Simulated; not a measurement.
# Pulling apart: (CH2)4 chain with thiolate ends, between Au (111) faces with adatoms, part 3 of 5

Wanted: the geometry, energy and conductance at each step of a pull.

DFT PBE, plane waves, PAW; relaxation of a junction, electrodes held but for their tips (the session's first sound run).

So far, conductance (G₀): step 3 (transmission between the leads, displacement -1.2 Å) 0.00273.

## Step 5: Transmission between the leads, displacement -0.6 Å

This step: DFT PBE, plane waves, PAW; transmission of a junction between electrodes.

The transmission is computed for this geometry in the same way.

File input.yaml:

```yaml
crystal:
  lattice:
    - [8.8246926292, 0.0, 0.0]
    - [4.4123463146, 7.6424079975, 0.0]
    - [0.0, 0.0, 23.2791582704]
  atoms:
    - { symbol: Au, position: [0.833333333, 0.833333333, 0.0] }
    - { symbol: Au, position: [0.833333333, 0.166666667, 0.0] }
    - { symbol: Au, position: [0.833333333, 0.5, 0.0] }
    - { symbol: Au, position: [0.166666667, 0.833333333, 0.0] }
    - { symbol: Au, position: [0.166666667, 0.166666667, 0.0] }
    - { symbol: Au, position: [0.166666667, 0.5, 0.0] }
    - { symbol: Au, position: [0.5, 0.833333333, 0.0] }
    - { symbol: Au, position: [0.5, 0.166666667, 0.0] }
    - { symbol: Au, position: [0.5, 0.5, 0.0] }
    - { symbol: Au, position: [0.944444444, 0.944444444, 0.103172851] }
    - { symbol: Au, position: [0.944444444, 0.277777778, 0.103172851] }
    - { symbol: Au, position: [0.944444444, 0.611111111, 0.103172851] }
    - { symbol: Au, position: [0.277777778, 0.944444444, 0.103172851] }
    - { symbol: Au, position: [0.277777778, 0.277777778, 0.103172851] }
    - { symbol: Au, position: [0.277777778, 0.611111111, 0.103172851] }
    - { symbol: Au, position: [0.611111111, 0.944444444, 0.103172851] }
    - { symbol: Au, position: [0.611111111, 0.277777778, 0.103172851] }
    - { symbol: Au, position: [0.611111111, 0.611111111, 0.103172851] }
    - { symbol: Au, position: [0.055555556, 0.055555556, 0.206345701] }
    - { symbol: Au, position: [0.055555556, 0.388888889, 0.206345701] }
    - { symbol: Au, position: [0.055555556, 0.722222222, 0.206345701] }
    - { symbol: Au, position: [0.388888889, 0.055555556, 0.206345701] }
    - { symbol: Au, position: [0.388888889, 0.388888889, 0.206345701] }
    - { symbol: Au, position: [0.388888889, 0.722222222, 0.206345701] }
    - { symbol: Au, position: [0.722222222, 0.055555556, 0.206345701] }
    - { symbol: Au, position: [0.722222222, 0.388888889, 0.206345701] }
    - { symbol: Au, position: [0.722222222, 0.722222222, 0.206345701] }
    - { symbol: Au, position: [0.4932618436, 0.5078288013, 0.2991821019] }
    - { symbol: S, position: [0.5269364714, 0.5297624631, 0.3945402278] }
    - { symbol: C, position: [0.3223288352, 0.568952499, 0.4281775178] }
    - { symbol: C, position: [0.325342918, 0.6202679959, 0.4905823424] }
    - { symbol: C, position: [0.1928755454, 0.6049638224, 0.5289374055] }
    - { symbol: C, position: [0.2248719757, 0.6218301951, 0.5926220113] }
    - { symbol: S, position: [0.4401390155, 0.4370270631, 0.6129645811] }
    - { symbol: H, position: [0.2100109565, 0.6708008174, 0.404481325] }
    - { symbol: H, position: [0.3172671251, 0.4471849887, 0.4256849185] }
    - { symbol: H, position: [0.4572672919, 0.5338861465, 0.5081864581] }
    - { symbol: H, position: [0.3046660601, 0.7540290145, 0.492453258] }
    - { symbol: H, position: [0.2009320765, 0.4777298316, 0.5217279775] }
    - { symbol: H, position: [0.0580369141, 0.7063700072, 0.5181459729] }
    - { symbol: H, position: [0.1251288529, 0.6171484854, 0.6195117384] }
    - { symbol: H, position: [0.2225104045, 0.7453100874, 0.6011303857] }
    - { symbol: Au, position: [0.50067316, 0.5029971046, 0.7010408983] }
    - { symbol: Au, position: [0.277777778, 0.277777778, 0.793654299] }
    - { symbol: Au, position: [0.277777778, 0.611111111, 0.793654299] }
    - { symbol: Au, position: [0.277777778, 0.944444444, 0.793654299] }
    - { symbol: Au, position: [0.611111111, 0.277777778, 0.793654299] }
    - { symbol: Au, position: [0.611111111, 0.611111111, 0.793654299] }
    - { symbol: Au, position: [0.611111111, 0.944444444, 0.793654299] }
    - { symbol: Au, position: [0.944444444, 0.277777778, 0.793654299] }
    - { symbol: Au, position: [0.944444444, 0.611111111, 0.793654299] }
    - { symbol: Au, position: [0.944444444, 0.944444444, 0.793654299] }
    - { symbol: Au, position: [0.388888889, 0.388888889, 0.896827149] }
    - { symbol: Au, position: [0.388888889, 0.722222222, 0.896827149] }
    - { symbol: Au, position: [0.388888889, 0.055555556, 0.896827149] }
    - { symbol: Au, position: [0.722222222, 0.388888889, 0.896827149] }
    - { symbol: Au, position: [0.722222222, 0.722222222, 0.896827149] }
    - { symbol: Au, position: [0.722222222, 0.055555556, 0.896827149] }
    - { symbol: Au, position: [0.055555556, 0.388888889, 0.896827149] }
    - { symbol: Au, position: [0.055555556, 0.722222222, 0.896827149] }
    - { symbol: Au, position: [0.055555556, 0.055555556, 0.896827149] }
kpoints:
  mp_grid: { grid: [4, 4, 1] }
scf:
  occupations: { method: fermi_dirac, width: 0.1 }
hamiltonian:
  xc: pbe
output:
  transmission:
    leads: [[52, 8]]
    e_range: [-0.42, 0.42]
    de: 0.035
    kmesh: [4, 4]
  write_potential: true
  write_density: true
  volumetric_format: npy
```

On the command line:

```bash
$ dft run input.yaml --threads 16 --pin off --max-ram 61440MiB --backend cuda --events-out ev --progress --plain --runs-dir out --max-vram 78GiB
```

Numbers of over 12 decimals in the logs are rounded to 6 here.

Log:

```text
[...]
Crystal: 61 atoms, lattice volume = 1569.991 Å³
Basis set: ecut = 420 eV, 30635 PW (Γ)
Bands: 558, of which v1, the nominal top of the filled ones, is band 465 counted from 1 (464 counted from 0)
Symmetry: 1 space group operations
[...]
k-points: 10 of 16 (time reversal used)
[...]
SCF iter   1: F=—  HF=-620949.148123 eV  |F-HF|=—  |Δ(HF+E_count)|=         —  Δρ=4.81e-3  dr2=8.38e0  ethr=1.77e-3  ⟨swp⟩=6.0  Hψ=21129  notcnv=0  defer=276
[...]
SCF iter   6: F=—  HF=-620948.741759 eV  |F-HF|=—  |Δ(HF+E_count)|=   3.82e-3  Δρ=1.15e-4  dr2=7.36e-4  ethr=2.18e-7  ⟨swp⟩=2.0  Hψ=7664  notcnv=0  defer=626
[...]
SCF iter   8: F=—  HF=-620948.737840 eV  |F-HF|=—  |Δ(HF+E_count)|=   1.63e-2  Δρ=1.18e-5  dr2=3.27e-6  ethr=8.90e-9  ⟨swp⟩=2.0  Hψ=7792  notcnv=0  defer=626
[...]
SCF iter  10: F=-620948.737840 eV  HF=-620948.737840 eV  |F-HF|=5.89e-8  |Δ(HF+E_count)|=   4.85e-8  Δρ=1.30e-6  dr2=7.37e-8  ethr=1.08e-11  ⟨swp⟩=13.6  Hψ=25393  notcnv=0
SCF 1 converged in 10 iterations: F = -620948.737840 eV  dr2 = 7.37e-8
[...]
transmission: 35 of 350 steps passed
transmission: 72 of 350 steps passed
[...]
transmission: 325 of 350 steps passed
[...]
SCF converged after 10 iterations
[...]
--- Transmission ---
  basis      : 595 plane waves across, 35 finite elements along
  points     : 10, standing for a mesh of 4 x 4
  on the GPU : 10 of these points
[...]
filled         : 50.7 meV under the level at which it is neutral
    channels       : 7.437500e0 a spin
[...]
junction   : crystal 0 to crystal 0, 0.50 to 21.38 Å
    transmission   : 4.463093e-3 a spin
[...]
resistance     : 1.8876e0 Ω µm² beyond half of each lead's own
```

Wall time 2.2 min (1 × NVIDIA GB200 with 16 threads of Arm Neoverse V2, shared host); peak memory 9.5 GiB; 18 min of CPU time.

Numbers from this step:

```
energy at zero smearing                                      : -620948.4225 eV
transmission at the Fermi level                              : 0.004463
step of the lead's Hamiltonian                               : 36.8 meV
conductance                                                  : 0.004609 G₀
conductance of the bulk lead, a 3×3 cell, mean over the mesh : 7.640 G₀
```

Table of transmission, one spin by energy, zero at the Fermi level:

```csv
energy (eV),"transmission, one spin"
-0.420,0.101
-0.385,0.138
-0.315,0.0863
-0.245,0.0332
-0.140,0.0112
-0.035,0.00475
0.000,0.00446
0.035,0.00376
0.140,0.00200
0.245,0.00134
0.315,0.00127
0.420,0.00597
```

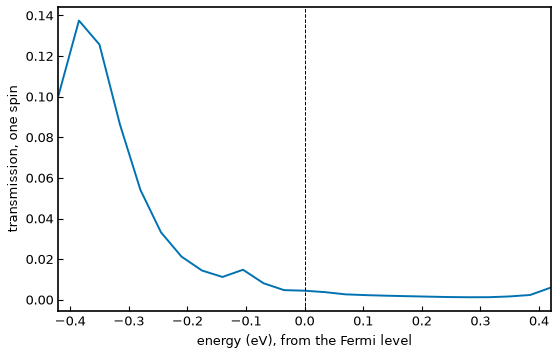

Transmission, one spin against energy.

The conductance is 0.00461 G₀. The conductance is 1.7 times that of the last run that gave one. This chain holds gauche bonds, so it is not the stretched conformer. The lead's Hamiltonian steps by 36.8 meV, which the program calls too much for a lead. The largest term of the program's error estimate is 84 %, from the steps of its leads' Hamiltonians or their offsets.

## Step 6: Relaxation of the scattering region, displacement 0 Å

This step: DFT PBE, plane waves, PAW; relaxation of a junction, electrodes held but for their tips.

The electrodes are moved to a displacement of 0 Å, starting from the last relaxed geometry, with the added length put in thirds behind each tip atom and into one gap between the tips; the free atoms then relax.

The cell differs from the one that the last finished run ended in (c 23.279 → 23.879 Å).

File input.yaml:

```yaml
crystal:
  lattice:
    - [8.8246926292, 0.0, 0.0]
    - [4.4123463146, 7.6424079975, 0.0]
    - [0.0, 0.0, 23.8791582704]
  atoms:
    - { symbol: Au, position: [0.833333333, 0.833333333, 0.0] }
    - { symbol: Au, position: [0.833333333, 0.166666667, 0.0] }
    - { symbol: Au, position: [0.833333333, 0.5, 0.0] }
    - { symbol: Au, position: [0.166666667, 0.833333333, 0.0] }
    - { symbol: Au, position: [0.166666667, 0.166666667, 0.0] }
    - { symbol: Au, position: [0.166666667, 0.5, 0.0] }
    - { symbol: Au, position: [0.5, 0.833333333, 0.0] }
    - { symbol: Au, position: [0.5, 0.166666667, 0.0] }
    - { symbol: Au, position: [0.5, 0.5, 0.0] }
    - { symbol: Au, position: [0.944444444, 0.944444444, 0.100580477] }
    - { symbol: Au, position: [0.944444444, 0.277777778, 0.100580477] }
    - { symbol: Au, position: [0.944444444, 0.611111111, 0.100580477] }
    - { symbol: Au, position: [0.277777778, 0.944444444, 0.100580477] }
    - { symbol: Au, position: [0.277777778, 0.277777778, 0.100580477] }
    - { symbol: Au, position: [0.277777778, 0.611111111, 0.100580477] }
    - { symbol: Au, position: [0.611111111, 0.944444444, 0.100580477] }
    - { symbol: Au, position: [0.611111111, 0.277777778, 0.100580477] }
    - { symbol: Au, position: [0.611111111, 0.611111111, 0.100580477] }
    - { symbol: Au, position: [0.055555556, 0.055555556, 0.201160953] }
    - { symbol: Au, position: [0.055555556, 0.388888889, 0.201160953] }
    - { symbol: Au, position: [0.055555556, 0.722222222, 0.201160953] }
    - { symbol: Au, position: [0.388888889, 0.055555556, 0.201160953] }
    - { symbol: Au, position: [0.388888889, 0.388888889, 0.201160953] }
    - { symbol: Au, position: [0.388888889, 0.722222222, 0.201160953] }
    - { symbol: Au, position: [0.722222222, 0.055555556, 0.201160953] }
    - { symbol: Au, position: [0.722222222, 0.388888889, 0.201160953] }
    - { symbol: Au, position: [0.722222222, 0.722222222, 0.201160953] }
    - { symbol: Au, position: [0.493261844, 0.507828801, 0.300040203] }
    - { symbol: S, position: [0.526936471, 0.529762463, 0.393002312] }
    - { symbol: C, position: [0.322328835, 0.568952499, 0.434169919] }
    - { symbol: C, position: [0.325342918, 0.620267996, 0.495006728] }
    - { symbol: C, position: [0.192875545, 0.604963822, 0.532398062] }
    - { symbol: C, position: [0.224871976, 0.621830195, 0.594482495] }
    - { symbol: S, position: [0.440139016, 0.437027063, 0.614313927] }
    - { symbol: H, position: [0.210010956, 0.670800817, 0.402693624] }
    - { symbol: H, position: [0.317267125, 0.447184989, 0.43173995] }
    - { symbol: H, position: [0.457267292, 0.533886147, 0.512168513] }
    - { symbol: H, position: [0.30466606, 0.754029014, 0.496830634] }
    - { symbol: H, position: [0.200932076, 0.477729832, 0.525369781] }
    - { symbol: H, position: [0.058036914, 0.706370007, 0.52187778] }
    - { symbol: H, position: [0.125128853, 0.617148485, 0.620696577] }
    - { symbol: H, position: [0.222510404, 0.745310087, 0.602777084] }
    - { symbol: Au, position: [0.50067316, 0.502997105, 0.700177194] }
    - { symbol: Au, position: [0.277777778, 0.277777778, 0.798839047] }
    - { symbol: Au, position: [0.277777778, 0.611111111, 0.798839047] }
    - { symbol: Au, position: [0.277777778, 0.944444444, 0.798839047] }
    - { symbol: Au, position: [0.611111111, 0.277777778, 0.798839047] }
    - { symbol: Au, position: [0.611111111, 0.611111111, 0.798839047] }
    - { symbol: Au, position: [0.611111111, 0.944444444, 0.798839047] }
    - { symbol: Au, position: [0.944444444, 0.277777778, 0.798839047] }
    - { symbol: Au, position: [0.944444444, 0.611111111, 0.798839047] }
    - { symbol: Au, position: [0.944444444, 0.944444444, 0.798839047] }
    - { symbol: Au, position: [0.388888889, 0.388888889, 0.899419523] }
    - { symbol: Au, position: [0.388888889, 0.722222222, 0.899419523] }
    - { symbol: Au, position: [0.388888889, 0.055555556, 0.899419523] }
    - { symbol: Au, position: [0.722222222, 0.388888889, 0.899419523] }
    - { symbol: Au, position: [0.722222222, 0.722222222, 0.899419523] }
    - { symbol: Au, position: [0.722222222, 0.055555556, 0.899419523] }
    - { symbol: Au, position: [0.055555556, 0.388888889, 0.899419523] }
    - { symbol: Au, position: [0.055555556, 0.722222222, 0.899419523] }
    - { symbol: Au, position: [0.055555556, 0.055555556, 0.899419523] }
kpoints:
  mp_grid: { grid: [2, 2, 1] }
scf:
  occupations: { method: fermi_dirac, width: 0.1 }
hamiltonian:
  xc: pbe
relax:
  constraints:
    - { sites: [0, 1, 2, 3, 4, 5, 6, 7, 8, 9, 10, 11, 12, 13, 14, 15, 16, 17, 18, 19, 20, 21, 22, 23, 24, 25, 26, 43, 44, 45, 46, 47, 48, 49, 50, 51, 52, 53, 54, 55, 56, 57, 58, 59, 60] }
  f_tol: 0.05
  max_steps: 45
```

Log:

```text
[...]
Crystal: 61 atoms, lattice volume = 1610.456 Å³
Basis set: ecut = 420 eV, 31525 PW (Γ), exchange–correlation on 120×120×320 points (8 copies of the dense FFT grid, shifted against one another)
Bands: 558, of which v1, the nominal top of the filled ones, is band 465 counted from 1 (464 counted from 0)
Symmetry: 1 space group operations
[...]
k-points: 4
[...]
- { symbol: H, position: [0.528913, 0.473552, 0.500173] }
    - { symbol: H, position: [0.476033, 0.691097, 0.486738] }
    - { symbol: H, position: [0.214214, 0.577842, 0.525196] }
    - { symbol: H, position: [0.161728, 0.796264, 0.512724] }
    - { symbol: H, position: [0.198381, 0.738390, 0.613335] }
    - { symbol: H, position: [0.369677, 0.772180, 0.588964] }
[...]
- { symbol: Au, position: [0.722222222, 0.055556, 0.899420] }
    - { symbol: Au, position: [0.055556, 0.388889, 0.899420] }
    - { symbol: Au, position: [0.055556, 0.722222222, 0.899420] }
    - { symbol: Au, position: [0.055555556, 0.055556, 0.899420] }
```

The job ended after 22 s (1 × NVIDIA GB200 with 16 threads; peak memory 1.6 GiB; 67 s of CPU time).

Relaxation path:

```csv
step,energy less that of the first step (eV),largest force component (eV/Å)
1,0.0000,2.5629
2,-0.3798,1.2073
3,-0.5040,0.3986
4,-0.5383,0.2365
5,-0.5566,0.1686
6,-0.5644,0.1119
7,-0.5667,0.0599
8,-0.5679,0.0376
9,-0.5691,0.0880
10,-0.5701,0.0905
11,-0.5712,0.0577
12,-0.5738,0.0594
13,-0.5749,0.0714
14,-0.5759,0.0768
15,-0.5768,0.0920
16,-0.5780,0.0616
17,-0.5791,0.0325
18,-0.5799,0.0533
19,-0.5803,0.0353
20,-0.5807,0.0249
```

The atoms that moved most (Å):

```csv
atom,dx,dy,dz,length
H41,1.181,0.927,-0.176,1.512
H40,1.312,0.687,-0.219,1.497
H42,1.417,0.205,-0.330,1.470
H38,1.235,-0.481,-0.241,1.347
C33,1.072,0.479,-0.187,1.189
C32,0.935,0.473,-0.146,1.058
H39,0.559,0.765,-0.004,0.948
H35,0.809,0.325,0.130,0.881
```

The largest force component on a free atom ends at 0.025 eV/Å, under the limit of 0.05. 

## Step 7: Transmission, displacement 0 Å

This step: DFT PBE, plane waves, PAW; transmission of a junction between electrodes.

The transmission is computed for this geometry in the same way.

input.yaml, as its differences from that of step 6:

```diff
@@ -33,18 +33,18 @@
     - { symbol: Au, position: [0.722222222, 0.722222222, 0.201160953] }
-    - { symbol: Au, position: [0.493261844, 0.507828801, 0.300040203] }
-    - { symbol: S, position: [0.526936471, 0.529762463, 0.393002312] }
-    - { symbol: C, position: [0.322328835, 0.568952499, 0.434169919] }
-    - { symbol: C, position: [0.325342918, 0.620267996, 0.495006728] }
-    - { symbol: C, position: [0.192875545, 0.604963822, 0.532398062] }
-    - { symbol: C, position: [0.224871976, 0.621830195, 0.594482495] }
-    - { symbol: S, position: [0.440139016, 0.437027063, 0.614313927] }
-    - { symbol: H, position: [0.210010956, 0.670800817, 0.402693624] }
-    - { symbol: H, position: [0.317267125, 0.447184989, 0.43173995] }
-    - { symbol: H, position: [0.457267292, 0.533886147, 0.512168513] }
-    - { symbol: H, position: [0.30466606, 0.754029014, 0.496830634] }
-    - { symbol: H, position: [0.200932076, 0.477729832, 0.525369781] }
-    - { symbol: H, position: [0.058036914, 0.706370007, 0.52187778] }
-    - { symbol: H, position: [0.125128853, 0.617148485, 0.620696577] }
-    - { symbol: H, position: [0.222510404, 0.745310087, 0.602777084] }
-    - { symbol: Au, position: [0.50067316, 0.502997105, 0.700177194] }
+    - { symbol: Au, position: [0.4917746695, 0.5045249505, 0.2921949374] }
+    - { symbol: S, position: [0.5731645385, 0.4823447569, 0.3832482455] }
+    - { symbol: C, position: [0.3732108549, 0.5850122542, 0.4258406492] }
+    - { symbol: C, position: [0.4228703799, 0.6017075646, 0.4858516974] }
+    - { symbol: C, position: [0.2678677617, 0.6668402909, 0.5262667183] }
+    - { symbol: C, position: [0.3150595378, 0.6845050774, 0.5866476453] }
+    - { symbol: S, position: [0.4777744085, 0.4692509205, 0.614618774] }
+    - { symbol: H, position: [0.280367548, 0.7133345043, 0.4081256998] }
+    - { symbol: H, position: [0.3130106444, 0.502145629, 0.4241046923] }
+    - { symbol: H, position: [0.5289131194, 0.4735521391, 0.5001731359] }
+    - { symbol: H, position: [0.476033126, 0.6910974521, 0.4867383509] }
+    - { symbol: H, position: [0.2142141626, 0.5778420047, 0.5251963354] }
+    - { symbol: H, position: [0.1617276294, 0.7962643282, 0.512723974] }
+    - { symbol: H, position: [0.1983805427, 0.7383898079, 0.6133354215] }
+    - { symbol: H, position: [0.3696766274, 0.7721798874, 0.5889636149] }
+    - { symbol: Au, position: [0.4960263544, 0.5089133842, 0.7077494075] }
     - { symbol: Au, position: [0.277777778, 0.277777778, 0.798839047] }
@@ -68,3 +68,3 @@
 kpoints:
-  mp_grid: { grid: [2, 2, 1] }
+  mp_grid: { grid: [4, 4, 1] }
 scf:
@@ -73,6 +73,10 @@
   xc: pbe
-relax:
-  constraints:
-    - { sites: [0, 1, 2, 3, 4, 5, 6, 7, 8, 9, 10, 11, 12, 13, 14, 15, 16, 17, 18, 19, 20, 21, 22, 23, 24, 25, 26, 43, 44, 45, 46, 47, 48, 49, 50, 51, 52, 53, 54, 55, 56, 57, 58, 59, 60] }
-  f_tol: 0.05
-  max_steps: 45
+output:
+  transmission:
+    leads: [[52, 8]]
+    e_range: [-0.42, 0.42]
+    de: 0.035
+    kmesh: [4, 4]
+  write_potential: true
+  write_density: true
+  volumetric_format: npy
```

Log:

```text
[...]
Crystal: 61 atoms, lattice volume = 1610.456 Å³
Basis set: ecut = 420 eV, 31525 PW (Γ)
Bands: 558, of which v1, the nominal top of the filled ones, is band 465 counted from 1 (464 counted from 0)
Symmetry: 1 space group operations
[...]
k-points: 10 of 16 (time reversal used)
[...]
transmission: 325 of 360 steps passed
[...]
SCF converged after 11 iterations
[...]
--- Transmission ---
  basis      : 595 plane waves across, 36 finite elements along
  points     : 10, standing for a mesh of 4 x 4
  on the GPU : 10 of these points
[...]
filled         : 51.3 meV under the level at which it is neutral
    channels       : 7.437500e0 a spin
[...]
junction   : crystal 0 to crystal 0, 0.50 to 21.98 Å
    transmission   : 1.364912e-3 a spin
[...]
resistance     : 5.0815e0 Ω µm² beyond half of each lead's own
```

Run time: 2.3 min. Hardware: 1 × NVIDIA GB200 with 16 threads; peak memory 9.3 GiB; 19 min of CPU time.

Table of transmission, one spin by energy, zero at the Fermi level:

```csv
energy (eV),"transmission, one spin"
-0.420,0.0143
-0.385,0.0164
-0.315,0.0106
-0.280,0.00747
-0.210,0.00412
-0.175,0.00342
-0.140,0.00419
-0.105,0.0202
-0.070,0.00251
-0.035,0.00146
0.000,0.00136
0.035,0.00119
0.070,9.7e-4
0.140,7.9e-4
0.175,7.3e-4
0.210,6.6e-4
0.280,5.8e-4
0.315,6.4e-4
0.385,0.00213
0.420,0.00732
```

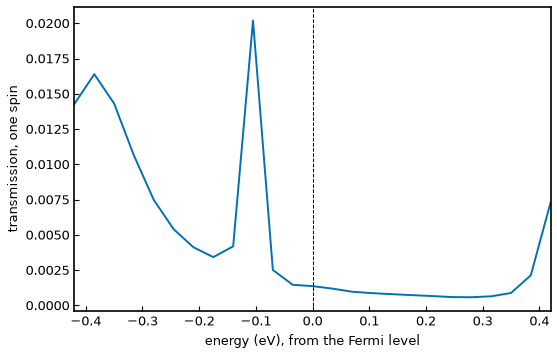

Transmission, one spin, plotted against energy.

The conductance is 0.00171 G₀; the transmission at the nearest energy alone would give 0.00136 G₀, so T(E) varies within the thermal window. The conductance is 0.37 times that of the last run that gave one. This chain holds gauche bonds, so it is not the stretched conformer. The lead's Hamiltonian steps by 37.8 meV, which the program calls too much for a lead. The largest term of the program's error estimate is 272 %, from the steps of its leads' Hamiltonians or their offsets.

[end of part 3 of 5]

[Logs are printed without paths, hosts, clocks, repeated set-up lines and the standing remarks that a program may print on its own settings, such as how far it seeks lower states.]

[Hosts, paths, dates, database ids (printed as entryN), source tags and the programs' standing remarks are cut or masked in the printed files.]
